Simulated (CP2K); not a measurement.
# Inner-shell spectrum of hexafluorobenzene

Aim: the absorption lines of gas-phase hexafluorobenzene (C K edge), atom by atom, and how they depend on functional, basis and the core-level correction.

Method: linear-response TDDFT with core-valence separation, all-electron GAPW, in CP2K 2026.2.

## 1. Set-up

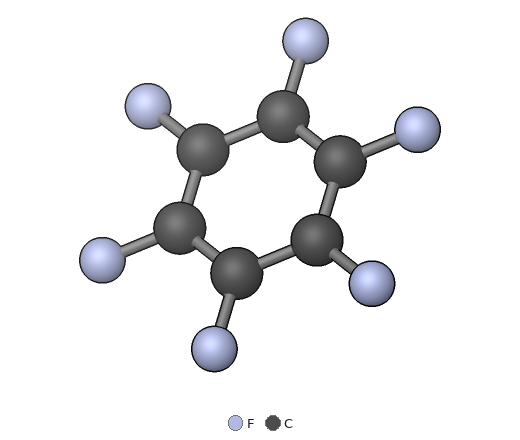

Start, viewed tilted; fluorine light blue, carbon dark grey.

Bond lengths: F1–C2 1.340 Å, C2–C3 1.390 Å, C3–F4 1.340 Å, C3–C5 1.390 Å, C5–F6 1.340 Å, C5–C7 1.390 Å, C7–F8 1.340 Å, C7–C9 1.390 Å, C9–F10 1.340 Å, C2–C11 1.390 Å, C9–C11 1.390 Å, C11–F12 1.340 Å. Angles: F1–C2–C3 120.0°, F1–C2–C11 120.0°, C3–C2–C11 120.0°, C2–C3–F4 120.0°, C2–C3–C5 120.0°, F4–C3–C5 120.0°, C3–C5–F6 120.0°, C3–C5–C7 120.0°, F6–C5–C7 120.0°, C5–C7–F8 120.0°, C5–C7–C9 120.0°, F8–C7–C9 120.0°, C7–C9–F10 120.0°, C7–C9–C11 120.0°.

## 2. Geometry

The start structure is a rough guess, built from the bonding pattern.

run.inp

```
&GLOBAL
  PROJECT mol
  RUN_TYPE GEO_OPT
  PRINT_LEVEL LOW
  PREFERRED_DIAG_LIBRARY SCALAPACK
&END GLOBAL
&MOTION
  &GEO_OPT
    OPTIMIZER BFGS
    MAX_ITER 60
    MAX_FORCE 6.0E-4
    MAX_DR 6.0E-3
    RMS_DR 3.0E-3
  &END GEO_OPT
&END MOTION
&FORCE_EVAL
  &DFT
    BASIS_SET_FILE_NAME BASIS_MOLOPT_UZH
    POTENTIAL_FILE_NAME POTENTIAL_UZH
    CHARGE 0
    &MGRID
      CUTOFF 320
      REL_CUTOFF 40
    &END MGRID
    &SCF
      EPS_SCF 1.0E-6
      MAX_SCF 60
    &END SCF
    &XC
      &XC_FUNCTIONAL PBE
      &END XC_FUNCTIONAL
    &END XC
  &END DFT
  &SUBSYS
    &CELL
      ABC 13 13 13
      PERIODIC XYZ
    &END CELL
    &TOPOLOGY
      &CENTER_COORDINATES
      &END CENTER_COORDINATES
    &END TOPOLOGY
    &COORD
      F     2.668400    0.560400    0.129300
      C     1.358500    0.285300    0.065800
      C     0.928500   -1.034000   -0.010700
      F     1.823700   -2.031000   -0.020900
      C    -0.430100   -1.319300   -0.076500
      F    -0.844700   -2.591400   -0.150200
      C    -1.358500   -0.285300   -0.065800
      F    -2.668400   -0.560400   -0.129200
      C    -0.928500    1.034000    0.010700
      F    -1.823700    2.031000    0.021000
      C     0.430100    1.319300    0.076500
      F     0.844700    2.591400    0.150100
    &END COORD
    &KIND F
      BASIS_SET TZV2P-MOLOPT-PBE-GTH-q7
      POTENTIAL GTH-PBE-q7
    &END KIND
    &KIND C
      BASIS_SET TZV2P-MOLOPT-PBE-GTH-q4
      POTENTIAL GTH-PBE-q4
    &END KIND
  &END SUBSYS
&END FORCE_EVAL
```

Run with:

```console
> OMP_NUM_THREADS=4 cp2k.psmp -i run.inp -o run.out
```

Numbers of over 12 decimals in the logs are rounded to 6 here.

What it wrote:

```text
 [... set-up and first SCF ...]
    13 DIIS/Diag.  0.73E-06    1.0     0.00000021      -179.5107284217 -1.87E-11
  *** SCF run converged in    13 steps ***
  Electronic density on regular grids:        -66.0000049873       -0.0000049873
  Core density on regular grids:               65.9999999975       -0.0000000025
  Total charge density on r-space grids:       -0.0000049898
  Total charge density g-space grids:          -0.0000049898
  Overlap energy of the core charge distribution:               1.52845e-06
[...]
Total charge density on r-space grids:       -0.0000106387
  Total charge density g-space grids:          -0.0000106387
  Overlap energy of the core charge distribution:               1.35173e-06
  Self energy of the core charge distribution:               -466.109976
  Core Hamiltonian energy:                                    133.579360
  Hartree energy:                                             191.351245
  Exchange-correlation energy:                                -38.332015
  Total energy:                                              -179.511385
 ENERGY| Total FORCE_EVAL ( QS ) energy [hartree]           -179.511385
```

Wall time 7.2 min (4 threads of Arm Neoverse V1, shared host); peak memory 1.3 GiB.

The optimisation converged. Bond lengths (Å): F1–C2 1.344, C2–C3 1.394, C2–C11 1.396, C3–F4 1.346, C3–C5 1.396, C5–F6 1.341, C5–C7 1.395, C7–F8 1.344, C7–C9 1.394, C9–F10 1.346, C9–C11 1.396, C11–F12 1.341.

## 3. C K edge, PBEh(45%), aug-cc-pVDZ

One atom of each bonding pattern is excited: C2 (bonded to 2 C and F), counted 6 times.

run.inp

```
&GLOBAL
  PROJECT mol
  RUN_TYPE ENERGY
  PRINT_LEVEL LOW
  PREFERRED_DIAG_LIBRARY SCALAPACK
&END GLOBAL
&FORCE_EVAL
  &DFT
    BASIS_SET_FILE_NAME EMSL_BASIS_SETS
    POTENTIAL_FILE_NAME POTENTIAL
    AUTO_BASIS RI_XAS MEDIUM
    CHARGE 0
    &MGRID
      CUTOFF 300
      REL_CUTOFF 50
      NGRIDS 5
    &END MGRID
    &QS
      METHOD GAPW
    &END QS
    &POISSON
      PERIODIC NONE
      PSOLVER WAVELET
    &END POISSON
    &SCF
      SCF_GUESS ATOMIC
      EPS_SCF 1.0E-07
      MAX_SCF 60
    &END SCF
    &XC
      &XC_FUNCTIONAL
        &HYB_GGA_XC_PBEH
          _BETA 0.45
        &END HYB_GGA_XC_PBEH
      &END XC_FUNCTIONAL
      &HF
        FRACTION 0.45
        &MEMORY
          MAX_MEMORY 6000
        &END MEMORY
      &END HF
    &END XC
    &XAS_TDP
      &DONOR_STATES
        DEFINE_EXCITED BY_INDEX
        ATOM_LIST 2
        STATE_TYPES 1s
        N_SEARCH 12
        LOCALIZE
      &END DONOR_STATES
      TAMM_DANCOFF T
      N_EXCITED 30
      GRID C 150 200
      &KERNEL
        RI_REGION 3
        &XC_FUNCTIONAL
          &HYB_GGA_XC_PBEH
            _BETA 0.45
          &END HYB_GGA_XC_PBEH
        &END XC_FUNCTIONAL
        &EXACT_EXCHANGE
          FRACTION 0.45
        &END EXACT_EXCHANGE
      &END KERNEL
    &END XAS_TDP
    &LOCALIZE
    &END LOCALIZE
  &END DFT
  &SUBSYS
    &CELL
      ABC 14 14 14
      PERIODIC NONE
    &END CELL
    &TOPOLOGY
      &CENTER_COORDINATES
      &END CENTER_COORDINATES
    &END TOPOLOGY
    &COORD
      F     2.673452    0.571479    0.131308
      C     1.362255    0.285569    0.066448
      C     0.938810   -1.040184   -0.015749
      F     1.843324   -2.036675   -0.040917
      C    -0.426774   -1.321030   -0.077244
      F    -0.850240   -2.592232   -0.139889
      C    -1.362168   -0.285549   -0.066427
      F    -2.673280   -0.571605   -0.131436
      C    -0.938848    1.040241    0.015584
      F    -1.843470    2.036641    0.041338
      C     0.426785    1.321055    0.077043
      F     0.850153    2.592289    0.139942
    &END COORD
    &KIND F
      BASIS_SET aug-cc-pVDZ
      POTENTIAL ALL
    &END KIND
    &KIND C
      BASIS_SET aug-cc-pVDZ
      POTENTIAL ALL
    &END KIND
  &END SUBSYS
&END FORCE_EVAL
```

What it wrote:

```text
[banner, memory and clock lines left out]
 [... set-up lines ...]
 [... banner ...]
 TOTAL NUMBERS AND MAXIMUM NUMBERS
  Total number of            - Atomic kinds:                                   2
                             - Atoms:                                         12
                             - Shell sets:                                    96
                             - Shells:                                       108
                             - Primitive Cartesian functions:                204
                             - Cartesian basis functions:                    300
                             - Spherical basis functions:                    276
  Maximum angular momentum of the orbital basis functions:                     2
 SCF PARAMETERS         Density guess:                                    ATOMIC
                        max_scf:                                              60
                        max_scf_history:                                       0
                        max_diis:                                              4
                        eps_scf:                                        1.00E-07
                        eps_scf_history:                                0.00E+00
                        eps_diis:                                       1.00E-01
                        eps_eigval:                                     1.00E-05
                        level_shift [a.u.]:                             0.000000
                        Mixing method:                           DIRECT_P_MIXING
                        No outer SCF
 Extrapolation method: initial_guess
 Number of electrons:                                                         90
 Number of occupied orbitals:                                                 45
 Number of molecular orbitals:                                                45
 Number of orbital functions:                                                276
 Number of independent orbital functions:                                    276
 SCF WAVEFUNCTION OPTIMIZATION
  Step     Update method      Time    Convergence         Total energy    Change
     1 P_Mix/Diag. 0.40E+00   23.2     2.03837192      -830.0802918572 -8.30E+02
     2 P_Mix/Diag. 0.40E+00    3.7     1.58939425      -828.5100924569  1.57E+00
     3 P_Mix/Diag. 0.40E+00    3.7     0.97951064      -827.7598587841  7.50E-01
     4 P_Mix/Diag. 0.40E+00    3.7     0.59855668      -827.3815401721  3.78E-01
     5 P_Mix/Diag. 0.40E+00    3.6     0.36448863      -827.1812776066  2.00E-01
     6 P_Mix/Diag. 0.40E+00    3.6     0.22156464      -827.0710664906  1.10E-01
     7 P_Mix/Diag. 0.40E+00    3.7     0.13450825      -827.0086506750  6.24E-02
     8 P_Mix/Diag. 0.40E+00    3.7     0.08154132      -826.9725914908  3.61E-02
     9 DIIS/Diag.  0.13E-02    3.6     0.04953998      -826.9514797131  2.11E-02
    10 DIIS/Diag.  0.34E-04    3.6     0.00011355      -826.9206181255  3.09E-02
    11 DIIS/Diag.  0.17E-04    3.7     0.00010157      -826.9206181333 -7.76E-09
    12 DIIS/Diag.  0.12E-04    3.7     0.00005484      -826.9206181336 -3.32E-10
    13 DIIS/Diag.  0.17E-05    3.7     0.00000392      -826.9206181341 -4.71E-10
    14 DIIS/Diag.  0.74E-06    3.6     0.00000130      -826.9206181341 -5.23E-12
    15 DIIS/Diag.  0.50E-06    3.7     0.00000165      -826.9206181341 -2.39E-12
    16 DIIS/Diag.  0.13E-06    3.7     0.00000015      -826.9206181341  9.09E-13
    17 DIIS/Diag.  0.46E-08    3.6     0.00000003      -826.9206181341 -3.41E-13
  *** SCF run converged in    17 steps ***
  Electronic density on regular grids:        -60.4449762738       29.5550237262
  Core density on regular grids:               90.0000000000        0.0000000000
  Hard and soft densities (Lebedev):         -386.3809967512     -356.8259793949
  Total Rho_soft + Rho1_hard - Rho1_soft      -89.9999936301
  Total charge density (r-space):               0.0000063699
  Total Rho_soft + Rho0_soft (g-space):         0.0000053727
  Overlap energy of the core charge distribution:               7.54027e-06
  Self energy of the core charge distribution:               -802.056818
  Core Hamiltonian energy:                                    -72.807653
  Hartree energy:                                             122.495126
  Exchange-correlation energy:                                -18.629439
  Hartree-Fock Exchange energy:                               -41.118893
  GAPW| Exc from hard and soft atomic rho1:                   -34.724326
  GAPW| local Eh = 1 center integrals:                         19.921377
  Total energy:                                              -826.920618
  !===========================================================================!
  !                              XAS TDP                                      !
  !    Starting TDDFPT driven X-rays absorption spectroscopy calculations     !
  !===========================================================================!
  # Create and initialize the XAS_TDP environment
 LOCALIZE| The spread relative to a set of orbitals is computed
 LOCALIZE| Orbitals to be localized: Those with index between          1 and       12
 LOCALIZE| Spread defined by the Berry phase operator
 LOCALIZE| Optimal unitary transformation generated by Jacobi algorithm
  XAS_TDP| Reference calculation: Restricted Closed-Shell Kohn-Sham
  XAS_TDP| Tamm-Dancoff Approximation (TDA): On
  XAS_TDP| Transition Dipole Representation: VELOCITY
  XAS_TDP| EPS_PGF_XAS: 1.0E-05 (= EPS_PGF_ORB)
  XAS_TDP| EPS_FILTER: 1.0E-10
  XAS_TDP| Radial Grid(s) Info: Kind,  na,  nr
                                   C, 150, 200
  XAS_TDP| RI Region's Radius:  3.00 Ang
  XAS_TDP| XC Kernel Functional(s) used for the kernel:
 [... set-up lines ...]
  XAS_TDP| Exact Exchange Kernel: Yes
  EXACT_EXCHANGE| Scale: 0.450
  EXACT_EXCHANGE| Potential : Coulomb
  EXACT_EXCHANGE| EPS_SCREENING: 1.0E-08
  XAS_TDP| Overlap matrix occupation:  1.00
  # Localizing core orbitals for better identification
    Spread Functional     sum_in -w_i ln(|z_in|^2)    sum_in w_i(1-|z_in|^2)
                          sum_in w_i(1-|z_in|^2)/n
    Initial Spread (Berry) :               125.2305347024      100.5339823624
                                             8.3778318635
    Localization by iterative Jacobi rotation
    Localization  for spin   1 converged in      4 iterations
    Spread Functional     sum_in -w_i ln(|z_in|^2)    sum_in w_i(1-|z_in|^2)
                          sum_in w_i(1-|z_in|^2)/n
    Total Spread (Berry) :                   0.8413287346        0.8406842019
                                             0.0700570168
  # Diagonalize localized MOs wrt the KS matrix in the subspace of each excited
    atom for better donor state identification.
  # Assign the relevant subset of the   12  lowest energy MOs to excited atoms
                    Associated    Associated        Distance to   MO spread (Ang^2)
  Spin  MO index    atom index     atom kind    MO center (Ang)   -w_i ln(|z_ij|^2)
     1         9             2             C          1.259E-04           2.756E-02
  # Integrating the xc kernel on the atomic grids ...
      Excited atom, natoms in RI_REGION:
                 2                    9
  # Computing the RI 3-center Coulomb integrals ...
  # Computing the RI 3-center Exchange integrals for batch    1(/   1) of 1 atoms of kind: C
  # Start of calculations for donor state of type 1s for atom   2 of kind C
    The following localized MO(s) have been associated with the donor state(s)
    based on the overlap with the components of a minimal STO basis:
                                             Spin   MO index     overlap(sum)
                                                1          9          0.98928
    The next best overlap for spin 1 is 0.00000 for MO with index    1
    Mulliken population analysis retricted to the associated MO(s) yields:
                                                  Spin  MO index     charge
                                                     1         9      0.989
    Calculations done:
    First singlet XAS excitation energy (eV):                284.163830
  !===========================================================================!
  !     End of TDDFPT driven X-rays absorption spectroscopy calculations      !
  !===========================================================================!
 ENERGY| Total FORCE_EVAL ( QS ) energy [hartree]           -826.920618
```

It took 90 s on 4 threads; peak memory 4.3 GiB.

276 basis functions. The leading line of an atom is its first one with 35 % of the strongest within 2.5 eV of its lowest line over the strength cut. The first lines with a strength over 0.0015, states within 0.01 eV together:

```csv
atom,energy (eV),states,"strength, one atom"
"C2 (bonded to 2 C and F), 6 alike",284.16,1,0.0582
,285.28,1,0.0264
,288.56,1,0.0148
,289.53,1,0.0021
,290.23,1,0.0086
,290.38,1,0.0046
,290.82,1,0.0031
```

On this uncorrected scale the thresholds (GW2X ionisation energy less its shift, from the run below) lie at C2 290.1 eV; lines above them are discretised continuum.

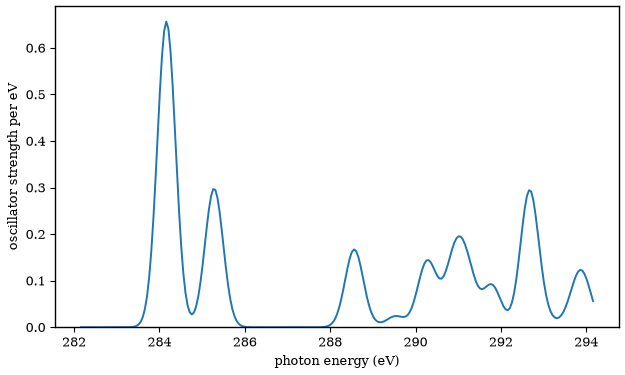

The C K spectrum of all atoms, Gaussian full width 0.5 eV.

## 4. GW2X correction, C K edge

Changed: GW2X switched on. The orbitals of the earlier run with this functional and basis are copied in, so most of the SCF is skipped.

run.inp, as its differences from that of step 3:

```diff
@@ -25,3 +25,3 @@
     &SCF
-      SCF_GUESS ATOMIC
+      SCF_GUESS RESTART
       EPS_SCF 1.0E-07
@@ -64,2 +64,4 @@
       &END KERNEL
+      &GW2X
+      &END GW2X
     &END XAS_TDP
```

What it wrote:

```text
 [... SCF ...]
 Total energy:                                              -826.920618
 [...]
  # Start of calculations for donor state of type 1s for atom   2 of kind C
    The following localized MO(s) have been associated with the donor state(s)
    based on the overlap with the components of a minimal STO basis:
                                             Spin   MO index     overlap(sum)
                                                1          9          0.98928
    The next best overlap for spin 1 is 0.00000 for MO with index    1
    Mulliken population analysis retricted to the associated MO(s) yields:
                                                  Spin  MO index     charge
                                                     1         9      0.989
    - GW2X correction for donor MO with spin  1 and MO index    9:
                             iteration                convergence (eV)
                                     1                       11.248921
                                     2                        2.058751
                                     3                        0.026591
                                     4                        0.000004
      Final GW2X shift for this donor MO (eV):   5.755485
    Calculations done:
    First singlet XAS excitation energy (eV):                289.919314
    Ionization potentials for XPS (GW2X):                    295.840050
  !===========================================================================!
  !     End of TDDFPT driven X-rays absorption spectroscopy calculations      !
  !===========================================================================!
 ENERGY| Total FORCE_EVAL ( QS ) energy [hartree]           -823.823278
```

Run time: 35 s. Hardware: 4 threads; peak memory 4.6 GiB.

The closing ENERGY line (-823.823 Ha) differs from the SCF total energy (-826.921 Ha); it is printed after the GW2X step and isn't used here.

Against PBEh(45%) in aug-cc-pVDZ, the leading line moves by +5.76 eV, to 289.92 eV.

```csv
atom,GW2X shift (eV),core ionisation energy (eV),leading line (eV),term value (eV)
C2,5.76,295.84,289.92,5.92
```

## 5. Another functional, C K edge

Changed: functional from PBEh(45%) to PBEh(60%).

run.inp, as its differences from that of step 3:

```diff
@@ -32,3 +32,3 @@
         &HYB_GGA_XC_PBEH
-          _BETA 0.45
+          _BETA 0.60
         &END HYB_GGA_XC_PBEH
@@ -36,3 +36,3 @@
       &HF
-        FRACTION 0.45
+        FRACTION 0.6
         &MEMORY
@@ -57,3 +57,3 @@
           &HYB_GGA_XC_PBEH
-            _BETA 0.45
+            _BETA 0.60
           &END HYB_GGA_XC_PBEH
@@ -61,3 +61,3 @@
         &EXACT_EXCHANGE
-          FRACTION 0.45
+          FRACTION 0.6
         &END EXACT_EXCHANGE
```

What it wrote:

```text
 [... SCF ...]
 Total energy:                                              -826.932553
 [...]
  # Start of calculations for donor state of type 1s for atom   2 of kind C
    The following localized MO(s) have been associated with the donor state(s)
    based on the overlap with the components of a minimal STO basis:
                                             Spin   MO index     overlap(sum)
                                                1         11          0.99100
    The next best overlap for spin 1 is 0.00000 for MO with index    1
    Mulliken population analysis retricted to the associated MO(s) yields:
                                                  Spin  MO index     charge
                                                     1        11      0.991
    Calculations done:
    First singlet XAS excitation energy (eV):                288.132461
  !===========================================================================!
  !     End of TDDFPT driven X-rays absorption spectroscopy calculations      !
  !===========================================================================!
 ENERGY| Total FORCE_EVAL ( QS ) energy [hartree]           -826.932553
```

Wall time 86 s (4 threads); peak memory 4.2 GiB; 4.5 min of CPU time.

Against PBEh(45%) in aug-cc-pVDZ, the leading line moves by +3.97 eV, to 288.13 eV; the strength of C2's goes from 0.0582 to 0.0671. The next line of C2 over the strength cut lies 1.49 eV higher, against 1.12.

(Part 1 of 2 ends here.)

[Banner, clock and machine lines of the logs are left out without a mark of their own.]

[Logs are printed without paths, hosts, clocks, repeated set-up lines and the standing remarks that a program may print on its own settings, such as how far it seeks lower states.]

[Hosts, paths, dates, database ids (printed as entryN), source tags and the programs' standing remarks are cut or masked in the printed files.]
